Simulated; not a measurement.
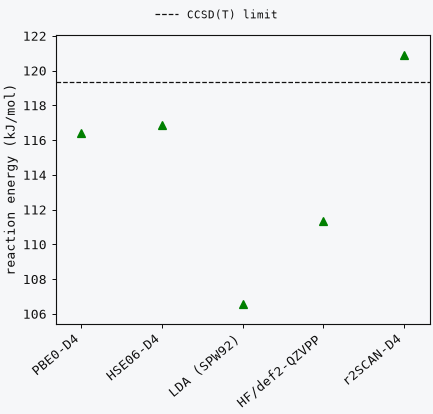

Electronic reaction energy of GaSiH₄OBr ([SiH3][O][GaH][Br]) + H₂ ([H][H]) → GaSiH₅O ([SiH3][O][GaH2]) + HBr (Br) (SMILES in brackets) at several levels (functionals in def2-TZVPP unless a basis is named), isolated molecules at PBE0-D4 triple-zeta geometries, minima by their frequencies, no zero-point or thermal terms. The line is frozen-core CCSD(T) at the basis limit (MP2 extrapolated from triple and quadruple zeta, plus CCSD(T) less MP2 in a smaller set).

Question: What do zero-point energy and temperature add?

Answer: Zero-point change 3.7 kJ/mol; at 298.15 K and 1 bar the CCSD(T) limit plus thermal terms gives an enthalpy of reaction of 120.0 and a free energy of 114.3 kJ/mol (harmonic PBE0-D4 modes, ideal gas).

Question: What range do the values span, the line included?

Answer: From 106.6 kJ/mol (LDA (SPW92)) to 120.9 kJ/mol (r2SCAN-D4).

Caveats: no scalar relativity up to krypton; outer-core shells are correlated without core-valence functions, which makes the correlated values less sure; one conformer of each flexible molecule.
